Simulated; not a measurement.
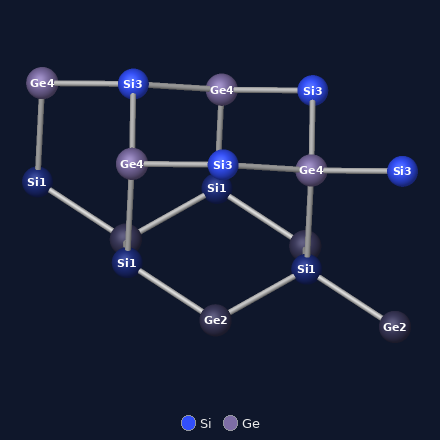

The system is a bilayer of two SiGe sheets of the honeycomb type, the upper one turned by 180 degrees about the normal (4 atoms in the cell); the picture shows the structure at the first grid point; the lower layer is drawn fainter. The upper layer of a bilayer is slid over the lower one; relaxed at each slide: the heights of all atoms; the origin of the map has Ge4 above Si1. Places are given modulo a cell vector. The map is drawn in real space over the plane of the slide. The grid has 6 × 6 points; 10 points were computed and 26 follow by symmetry. Energies: meV/Å², counted from the lowest grid point. The relaxed layer distance jumps between some neighbouring points. Level of theory: DFT PBE+D3(BJ), scalar-relativistic, plane waves, PAW. Settings: cutoff 420 eV, k-mesh 9×9×1, gaussian smearing 0.1 eV, no spin polarisation.

Its coordinates:

```yaml
crystal:
  lattice:
    - [3.92065, 0.00000, 0.00000]
    - [-1.96033, 3.39538, 0.00000]
    - [0.00000, 0.00000, 18.67602]
  atoms:
    - { symbol: Si, position: [0.33333, 0.66667, 0.27949] }
    - { symbol: Ge, position: [0.66666, 0.33333, 0.24095] }
    - { symbol: Si, position: [0.66666, 0.33333, 0.45083] }
    - { symbol: Ge, position: [0.33333, 0.66667, 0.41280] }
```

Range: slide of the upper layer along the first cell vector from 0.000 to 0.833; slide of the upper layer along the second cell vector from 0.000 to 0.833.

> What landscape does the calculation give?

The lowest grid point is at (2/6, 1/6) of the cell vectors. The same energy is found at (5/6, 1/6) of the cell vectors; (5/6, 4/6) of the cell vectors. The highest grid point, (2/6, 4/6) of the cell vectors, lies 10.5 meV/Å² above the lowest. Facing atoms of the upper layer at the lowest point: Ge above no special site; at the highest: Ge above Ge of a deeper plane. The relaxed distance between the facing planes is 2.24 Å at the lowest and 2.56 Å at the highest point.

```csv
"second ↓, first →",0/6,1/6,2/6,3/6,4/6,5/6
5/6,4.8,1.9,8.1,8.1,1.9,4.8
4/6,1.7,8.1,10.5,8.1,1.7,0.0
3/6,7.3,8.1,8.1,7.3,4.8,4.8
2/6,1.7,1.9,1.7,4.8,6.7,4.8
1/6,4.8,4.8,0.0,4.8,4.8,0.0
0/6,9.7,4.8,1.7,7.3,1.7,4.8
```

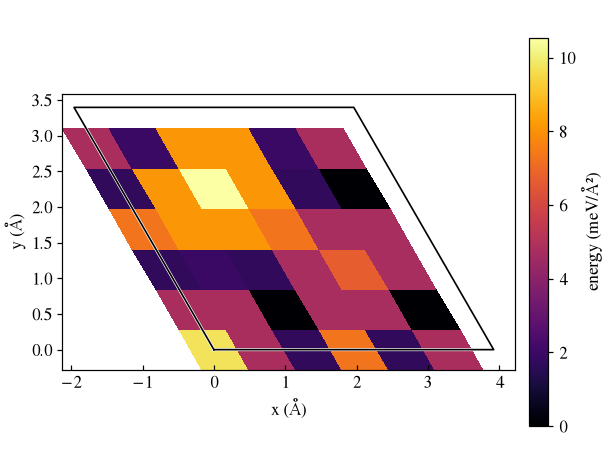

Drawn: one coloured cell a grid point, the outline of one cell of the plane.

Time for the 10 points that were run: 12 min on 1 thread of Intel(R) Xeon(R) Platinum 8488C (Sapphire Rapids), with other jobs on the host.

PAW datasets: the set soft_1.
